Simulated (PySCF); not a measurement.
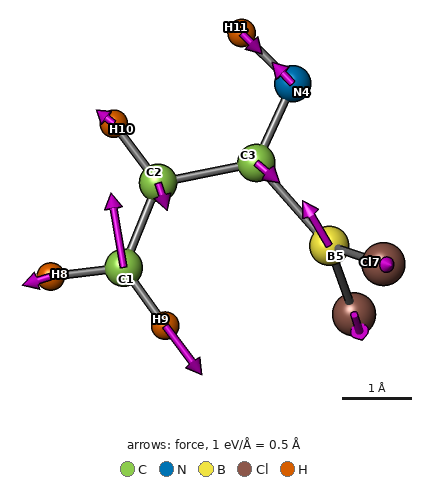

Starting geometry of C$_{3}$H$_{4}$BCl$_{2}$N with the computed forces as purple arrows. A ball-and-stick model, seen face on.

The start comes from GFN2-xTB. Its atoms were then displaced at random by about 0.01 Å.

These are results of PBE0-D3(BJ)/def2-SVP geometry optimisation, gas phase in PySCF, not measurements. 

Is this structure relaxed? If not, where do the atoms go?

It isn't relaxed: the largest force vector, on a C atom, is 2.25 eV/Å. The final displacements have little in common with the starting forces (cosine between the two patterns 0.08). Over 15 geometry steps the energy falls by 0.139 eV. A Cl atom moves most after the best rigid fit: 0.45 Å. By element the largest moves are Cl 0.45 Å, H 0.15 Å, N 0.11 Å, C 0.10 Å, B 0.07 Å. Near-neighbour distances that change, for instance: B–Cl 1.698 → 1.749 Å, C–H 1.048 → 1.094 Å, B–C 1.613 → 1.581 Å, H–N 1.053 → 1.029 Å. Bond angles that change, for instance: C–C–B 119.5° → 123.2°, C–C–H 118.9° → 121.2°.

Timing: the PBE0-D3(BJ)/def2-SVP geometry optimisation behind this (11 atoms in its input) took 1.7 min on one thread of Arm Neoverse V2, with a peak memory of 0.54 GiB. The host was shared with other jobs, which can slow a run.
